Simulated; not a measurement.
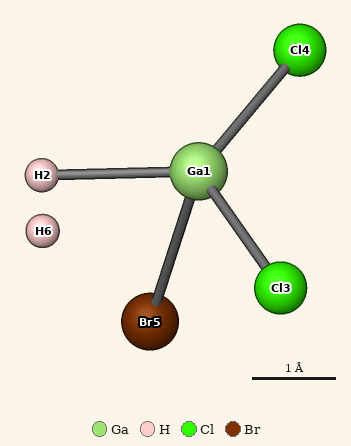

**Figure 1.** The structure as given in the input (ball-and-stick view, seen at a tilt; atoms are numbered from 1 in the order of the input). Sticks mark near contacts.

## Geometry relaxation, with input and output: GaH2BrCl2

The run: geometry relaxation of GaH2BrCl2. Method and program: RKS B3LYP/def2-SVP.

The input holds or restrains some coordinates. It belongs to a series of runs on one base structure; here: pulled along the bonds that form and break, towards end A. Figures and captions count atoms from 1; the log counts them from 0 in places.

The input
```yaml
crystal:
  periodic: [false, false, false]
  atoms:
    - { symbol: Ga, position_ang: [0.0, 0.0, 0.0] }
    - { symbol: H, position_ang: [0.0, 0.0, 1.92] }
    - { symbol: Cl, position_ang: [1.9398, 0.0, -1.12] }
    - { symbol: Cl, position_ang: [-1.9398, 0.0, -1.12] }
    - { symbol: Br, position_ang: [0.1137, -2.5787, 0.8577] }
    - { symbol: H, position_ang: [0.0425, -0.965, 2.0083] }
basis:
  gaussian: { orbitals: def2-SVP }
hamiltonian:
  xc: b3lyp
relax:
  f_tol: 0.15
  max_steps: 25
  restrain:
    - { distance: [0, 4], at: 3.62, k: 30.0 }
    - { distance: [5, 1], at: 1.86, k: 30.0 }
    - { distance: [0, 1], at: 1.57, k: 30.0 }
    - { distance: [5, 4], at: 1.55, k: 30.0 }
output:
  orbitals: {}
```

Command:
```bash
dft run input.yaml --threads 2 --pin off --max-ram 3072MiB --backend cpu --events-out ev --progress --plain --runs-dir out
```

Output
```
The last accepted step is kept in [file] (removed where the run ends without a failure and the disk answers)
Engine: dft, aarch64-unknown-linux-gnu
Functional definition: B3LYP
  parameter a0 = 0.2
  parameter ax = 0.72
  parameter ac = 0.81
  exchange = (1 - a0 - ax)*slater_x + ax*b88_x + a0*exact_x
  correlation = (1 - ac)*vwn_rpa_c + ac*lyp_c
1108 factors; integrals over basis functions are off by at most 3.0e-4 eV
mean field evaluation 1: about -147481.6382 eV, gradient 3.1e1 eV
mean field evaluation 2: about -147475.8038 eV, gradient 5.8e1 eV
mean field evaluation 4: about -147483.7563 eV, gradient 2.4e0 eV
mean field evaluation 8: about -147483.7770 eV, gradient 1.1e-1 eV
mean field evaluation 16: about -147483.7771 eV, gradient 5.2e-5 eV
mean field -147483.77705068 eV, -5419.9288385178 hartree, gradient 5.2e-5 eV, S^2 0.000000; 0 other end points of the search recorded, 0 dependent functions left out
the calculation of the forces begins
reference -147483.77730399 eV, -5419.9288478269 hartree; 51, 51 occupied and 59, 59 virtual orbitals, 1108 factors
relax step   1: F+E_penalty+E_count = -147483.77705068 eV  Δ(F+E_penalty+E_count) = +0.000e0 eV  max|allowed force component| = 2.113e0 eV/Å  E_restraint = 28.68522134 eV  max|allowed force component, restraints' pulls added| = 3.659e1 eV/Å  Δτ_max = 0.0000 Å  (28 SCF iters, accepted)
  distance Ga 0 - Br 4 = 2.7200 Å
  distance H 5 - H 1 = 0.9700 Å
  distance Ga 0 - H 1 = 1.9200 Å
  distance H 5 - Br 4 = 1.9832 Å
these checks for a lower state are left out or cut short: starts, cluster_reference, orbital_swaps, neighbouring_geometries, increment
1108 factors; integrals over basis functions are off by at most 4.2e-4 eV
mean field -147483.67833459 eV, -5419.9252107685 hartree, gradient 9.1e-6 eV, S^2 0.000000; 0 other end points of the search recorded, 0 dependent functions left out
the calculation of the forces begins
reference -147483.67859166 eV, -5419.9252202158 hartree; 51, 51 occupied and 59, 59 virtual orbitals, 1108 factors
relax step   2: F+E_penalty+E_count = -147483.67833459 eV  Δ(F+E_penalty+E_count) = +9.872e-2 eV  max|allowed force component| = 1.877e0 eV/Å  E_restraint = 12.92366020 eV  max|allowed force component, restraints' pulls added| = 2.512e1 eV/Å  Δτ_max = 0.1961 Å  (34 SCF iters, accepted)
  distance Ga 0 - Br 4 = 2.9847 Å
  distance H 5 - H 1 = 1.2965 Å
  distance Ga 0 - H 1 = 1.8243 Å
  distance H 5 - Br 4 = 1.8253 Å
these checks for a lower state are left out or cut short: starts, cluster_reference, orbital_swaps, neighbouring_geometries, increment
1108 factors; integrals over basis functions are off by at most 4.9e-4 eV
mean field evaluation 32: about -147484.1806 eV, gradient 1.2e-5 eV
mean field -147484.18060703 eV, -5419.9436689402 hartree, gradient 1.2e-5 eV, S^2 0.000000; 0 other end points of the search recorded, 0 dependent functions left out
the calculation of the forces begins
reference -147484.18086654 eV, -5419.9436784772 hartree; 51, 51 occupied and 59, 59 virtual orbitals, 1108 factors
relax step   3: F+E_penalty+E_count = -147484.18060703 eV  Δ(F+E_penalty+E_count) = -5.023e-1 eV  max|allowed force component| = 2.409e0 eV/Å  E_restraint = 3.67444231 eV  max|allowed force component, restraints' pulls added| = 1.238e1 eV/Å  Δτ_max = 0.1972 Å  (29 SCF iters, accepted)
  distance Ga 0 - Br 4 = 3.2266 Å
  distance H 5 - H 1 = 1.6161 Å
  distance Ga 0 - H 1 = 1.7092 Å
  distance H 5 - Br 4 = 1.6566 Å
these checks for a lower state are left out or cut short: starts, cluster_reference, orbital_swaps, neighbouring_geometries, increment
1108 factors; integrals over basis functions are off by at most 8.1e-4 eV
mean field -147484.67624223 eV, -5419.9618831980 hartree, gradient 1.9e-5 eV, S^2 0.000000; 0 other end points of the search recorded, 0 dependent functions left out
the calculation of the forces begins
reference -147484.67650361 eV, -5419.9618928036 hartree; 51, 51 occupied and 59, 59 virtual orbitals, 1108 factors
relax step   4: F+E_penalty+E_count = -147484.67624223 eV  Δ(F+E_penalty+E_count) = -4.956e-1 eV  max|allowed force component| = 1.475e0 eV/Å  E_restraint = 0.12667151 eV  max|allowed force component, restraints' pulls added| = 2.008e0 eV/Å  Δτ_max = 0.1946 Å  (28 SCF iters, accepted)
  distance Ga 0 - Br 4 = 3.5416 Å
  distance H 5 - H 1 = 1.8857 Å
  distance Ga 0 - H 1 = 1.5717 Å
  distance H 5 - Br 4 = 1.5095 Å
these checks for a lower state are left out or cut short: starts, cluster_reference, orbital_swaps, neighbouring_geometries, increment
1108 factors; integrals over basis functions are off by at most 8.8e-4 eV
mean field -147484.86676598 eV, -5419.9688848165 hartree, gradient 4.1e-6 eV, S^2 0.000000; 0 other end points of the search recorded, 0 dependent functions left out
the calculation of the forces begins
reference -147484.86702930 eV, -5419.9688944935 hartree; 51, 51 occupied and 59, 59 virtual orbitals, 1108 factors
relax step   5: F+E_penalty+E_count = -147484.86676598 eV  Δ(F+E_penalty+E_count) = -1.905e-1 eV  max|allowed force component| = 1.583e0 eV/Å  E_restraint = 0.03265490 eV  max|allowed force component, restraints' pulls added| = 4.493e-1 eV/Å  Δτ_max = 0.2000 Å  (29 SCF iters, accepted)
  distance Ga 0 - Br 4 = 3.5936 Å
  distance H 5 - H 1 = 1.8729 Å
  distance Ga 0 - H 1 = 1.5658 Å
  distance H 5 - Br 4 = 1.5140 Å
these checks for a lower state are left out or cut short: starts, cluster_reference, orbital_swaps, neighbouring_geometries, increment
1108 factors; integrals over basis functions are off by at most 8.9e-4 eV
mean field -147484.92625003 eV, -5419.9710708150 hartree, gradient 6.7e-6 eV, S^2 0.000000; 0 other end points of the search recorded, 0 dependent functions left out
the calculation of the forces begins
reference -147484.92651450 eV, -5419.9710805341 hartree; 51, 51 occupied and 59, 59 virtual orbitals, 1108 factors
relax step   6: F+E_penalty+E_count = -147484.92625003 eV  Δ(F+E_penalty+E_count) = -5.948e-2 eV  max|allowed force component| = 1.434e0 eV/Å  E_restraint = 0.03391869 eV  max|allowed force component, restraints' pulls added| = 1.361e-1 eV/Å  Δτ_max = 0.2000 Å  (28 SCF iters, accepted)
  distance Ga 0 - Br 4 = 3.6200 Å
  distance H 5 - H 1 = 1.8696 Å
  distance Ga 0 - H 1 = 1.5656 Å
  distance H 5 - Br 4 = 1.5036 Å
1108 factors; integrals over basis functions are off by at most 8.9e-4 eV
mean field evaluation 64: about -147484.9262 eV, gradient 6.3e-3 eV
```

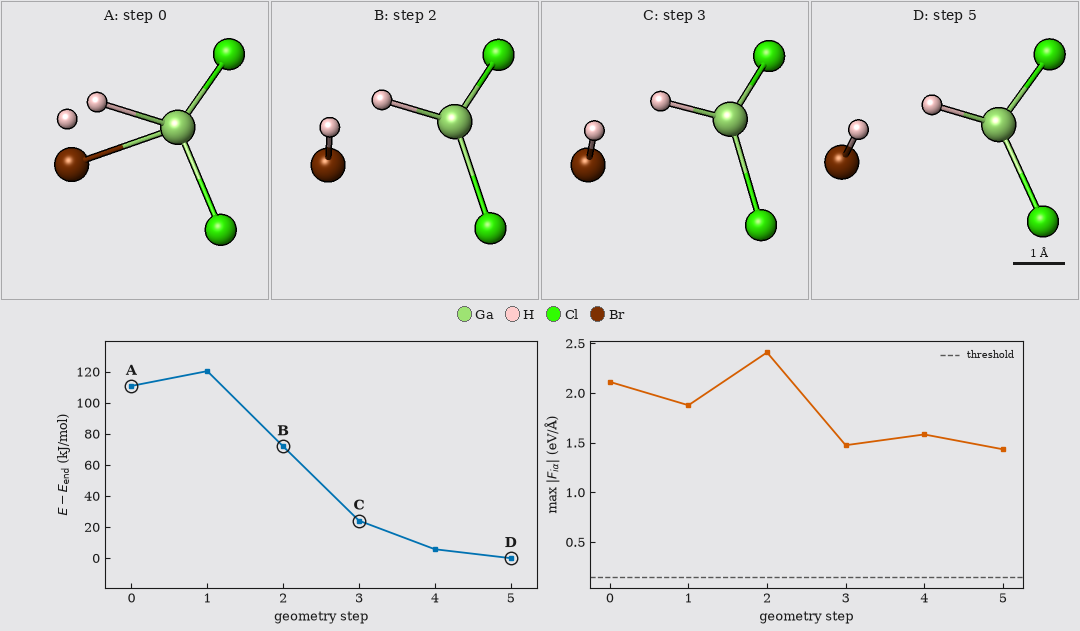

**Figure 2.** Frames of the restrained relaxation (ball-and-stick view, seen at a tilt) above the curves, on which the letters mark them (the first geometry is step 0 here and step 1 in the log).

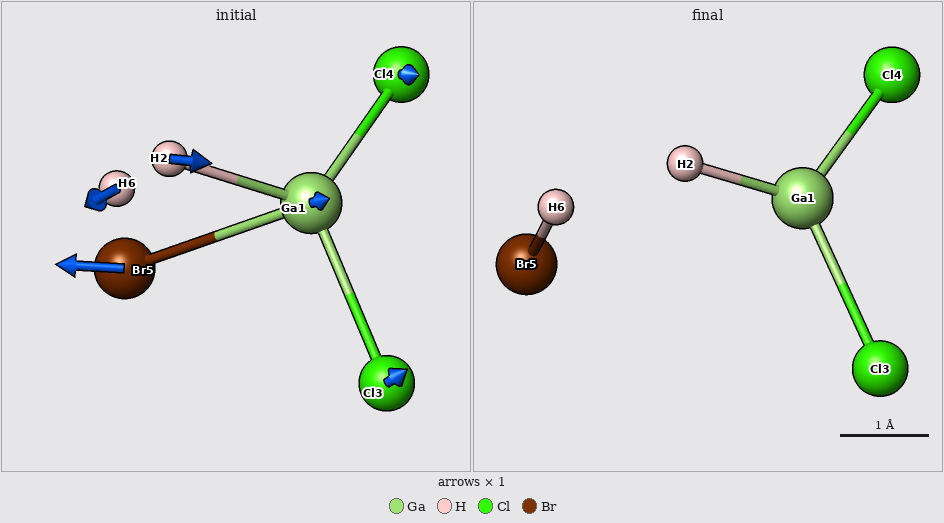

**Figure 3.** Before (left) and after (right) the restrained relaxation, at one scale (ball-and-stick view, seen at a tilt). The blue arrows give the displacements, at true length. Over 5 geometry steps the energy falls by 110.9 kJ/mol. Largest force component: 2.1 eV/Å at the start, 1.4 eV/Å at the end. The largest move after the best rigid fit is that of Br5, 0.80 Å. By element the largest moves are Br 0.80 Å, H 0.61 Å, Cl 0.33 Å, Ga 0.26 Å. Among the contacts that change: Ga1–Br5 2.720 → 3.620 Å, Br5–H6 1.983 → 1.504 Å, Ga1–H2 1.920 → 1.566 Å, Ga1–Cl3 2.240 → 2.151 Å. New bonds form: Br5–H6 (1.98 → 1.50 Å). Bonds break: Ga1–Br5 (2.72 → 3.62 Å). (Atoms are counted from 1 in the order of the input.)

```
mean field -147484.92625003 eV, -5419.9710708150 hartree, gradient 6.7e-6 eV, S^2 0.000000; 1 other end points of the search recorded, 0 dependent functions left out
the calculation of the forces begins
reference -147484.92651450 eV, -5419.9710805341 hartree; 51, 51 occupied and 59, 59 virtual orbitals, 1108 factors
Total energy: -147484.92651450 eV, -5419.9710805341 hartree
Atom 0 at    -0.005684     0.244945    -0.093365 Å, force    -0.008379    -0.094332     0.096914 eV/Å
Atom 1 at    -0.001172     0.178398     1.470795 Å, force    -0.005919     0.199370    -0.128345 eV/Å
Atom 2 at     1.839089     0.332577    -1.195704 Å, force    -0.062335     0.024592    -0.006572 eV/Å
Atom 3 at    -1.859798     0.301380    -1.184258 Å, force     0.074066     0.019256     0.002001 eV/Å
Atom 4 at     0.115257    -3.001519     1.503613 Å, force    -0.046526     1.285364     0.493622 eV/Å
Atom 5 at     0.068509    -1.599481     2.044918 Å, force     0.049094    -1.434248    -0.457621 eV/Å
Dipole moment:    -0.001745     0.121343     0.375174 e Å
```

Trajectory as extended XYZ (Å, eV, eV/Å), 6 frames, from step=1 to step=6
```
6
Properties=species:S:1:pos:R:3:forces:R:3 step=1 energy=-147483.77705
Ga    0.0000    0.0000    0.0000    0.0809  -2.1127  -0.6238
H     0.0000    0.0000    1.9200    0.0208  -0.2757  -0.2214
Cl    1.9398    0.0000   -1.1200   -0.9526   0.5175   0.7401
Cl   -1.9398    0.0000   -1.1200    0.9707   0.4391   0.7893
Br    0.1137   -2.5787    0.8577   -0.0991   0.8812   0.2476
H     0.0425   -0.9650    2.0083   -0.0206   0.5505  -0.9319
6
Properties=species:S:1:pos:R:3:forces:R:3 step=2 energy=-147483.67834
Ga   -0.0056    0.1470    0.0096    0.1096  -1.2275   0.2121
H    -0.0057    0.1321    1.8339    0.0115   0.0084  -1.3013
Cl    1.9308    0.0067   -1.1129   -1.0501   0.4119   0.6815
Cl   -1.9318    0.0059   -1.1131    0.9815   0.3593   0.6650
Br    0.1175   -2.6790    0.9620   -0.1173   1.8772   1.3299
H     0.0510   -1.1564    1.9665    0.0647  -1.4293  -1.5872
6
Properties=species:S:1:pos:R:3:forces:R:3 step=3 energy=-147484.18061
Ga   -0.0106    0.2936    0.0240    0.1392  -1.1242   0.1111
H    -0.0107    0.2508    1.7327   -0.0042   0.4492  -1.3808
Cl    1.9154    0.0111   -1.1044   -1.0988   0.4623   0.6323
Cl   -1.9182    0.0099   -1.1054    0.9730   0.4180   0.5758
Br    0.1207   -2.7582    1.0636   -0.1164   2.2040   1.5321
H     0.0595   -1.3509    1.9355    0.1072  -2.4092  -1.4704
6
Properties=species:S:1:pos:R:3:forces:R:3 step=4 energy=-147484.67624
Ga   -0.0141    0.4518    0.0001    0.1269  -1.3075  -0.5283
H    -0.0101    0.3045    1.5649   -0.0123   0.5799  -0.1272
Cl    1.8641    0.0574   -1.0889   -0.6466   0.4859   0.3027
Cl   -1.8752    0.0534   -1.0941    0.5306   0.4524   0.2511
Br    0.1242   -2.8690    1.2235   -0.0641   1.2644   0.7749
H     0.0673   -1.5418    1.9404    0.0655  -1.4750  -0.6733
6
Properties=species:S:1:pos:R:3:forces:R:3 step=5 energy=-147484.86677
Ga   -0.0081    0.3235   -0.0248    0.0440  -0.4412   0.0256
H    -0.0052    0.3085    1.5410   -0.0065   0.2542  -0.0852
Cl    1.8426    0.1733   -1.1123   -0.0802   0.1628  -0.0119
Cl   -1.8588    0.1638   -1.1059    0.0426   0.1491  -0.0283
Br    0.1350   -2.9758    1.3922   -0.0949   1.4586   0.4679
H     0.0507   -1.5370    1.8558    0.0950  -1.5835  -0.3682
6
Properties=species:S:1:pos:R:3:forces:R:3 step=6 energy=-147484.92625
Ga   -0.0057    0.2449   -0.0934   -0.0084  -0.0943   0.0969
H    -0.0012    0.1784    1.4708   -0.0059   0.1994  -0.1283
Cl    1.8391    0.3326   -1.1957   -0.0623   0.0246  -0.0066
Cl   -1.8598    0.3014   -1.1843    0.0741   0.0193   0.0020
Br    0.1153   -3.0015    1.5036   -0.0465   1.2854   0.4936
H     0.0685   -1.5995    2.0449    0.0491  -1.4342  -0.4576
```

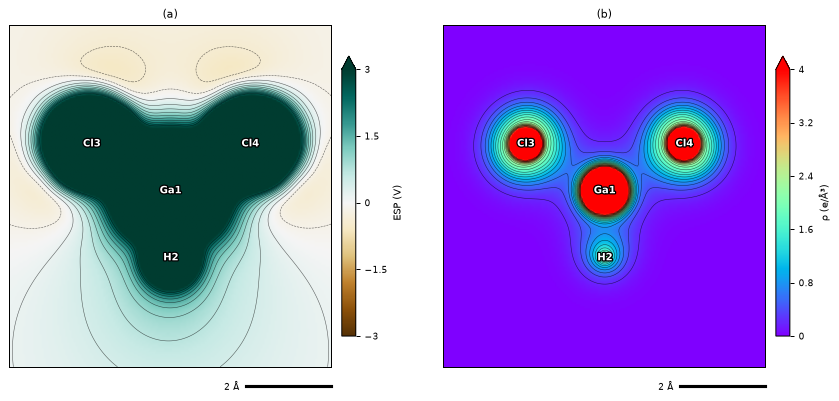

**Figure 4.** (a) electrostatic potential; (b) electron density on the plane of atoms H2, Ga1 and Cl4. Ga–H (1.57 Å): ρ is about 0.97 e/Å³ halfway, with its minimum of 0.76 e/Å³ about 0.9 Å from Ga.

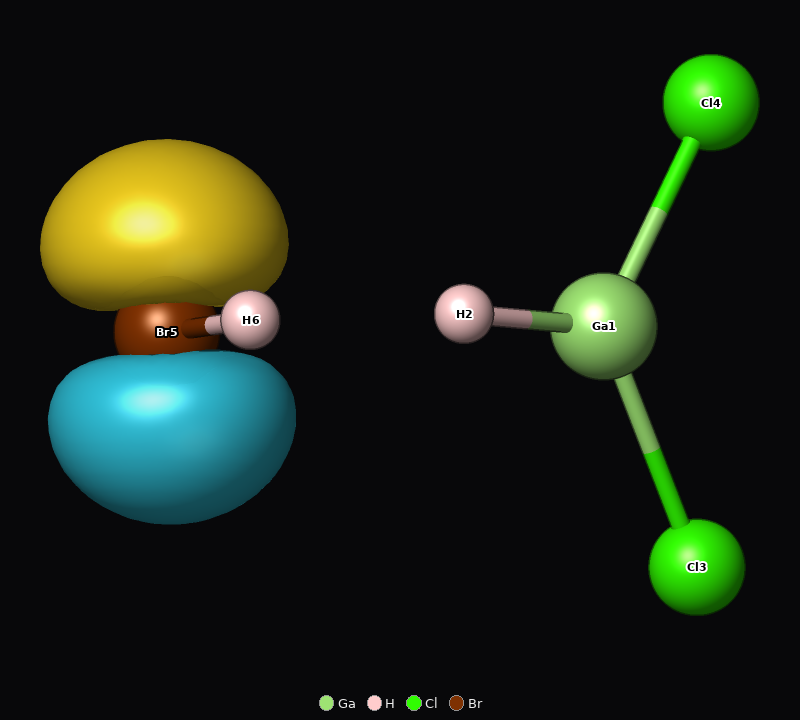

**Figure 5.** One frontier orbital at ±0.2 Å⁻³ᐟ² (yellow and cyan are the two phases), seen face on. The HOMO, at −8.54 eV.

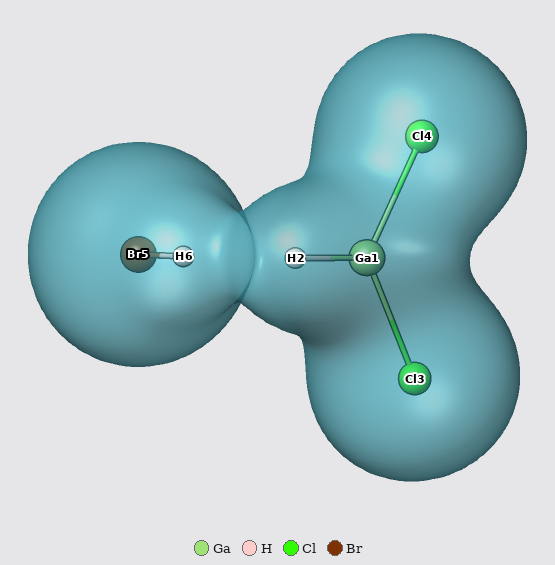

**Figure 6.** Isosurface of the electron density at 0.05 e/Å³ (cyan), seen face on. At this value the surface is in one piece. On the grid the lowest density along these lines, outside the cores, is 0.1 e/Å³ (Ga···H, 2.82 Å), 0.62 e/Å³ (Ga–Cl, 2.15 Å), 1.2 e/Å³ (Br–H, 1.50 Å) and 0.76 e/Å³ (Ga–H, 1.57 Å).

Key numbers

```tsv
quantity	value
outcome	converged under the restraints of the input
total energy	−147484.9265 eV
mean-field energy	−147484.9265 eV
largest force (length of the vector) at the end, held atoms and coordinates included	1.506 eV/Å
hardware	2 threads of Arm Neoverse V1, 24 GiB of memory available, shared host
wall time	31 s (CPU time 59 s)
peak memory	0.29 GiB
```
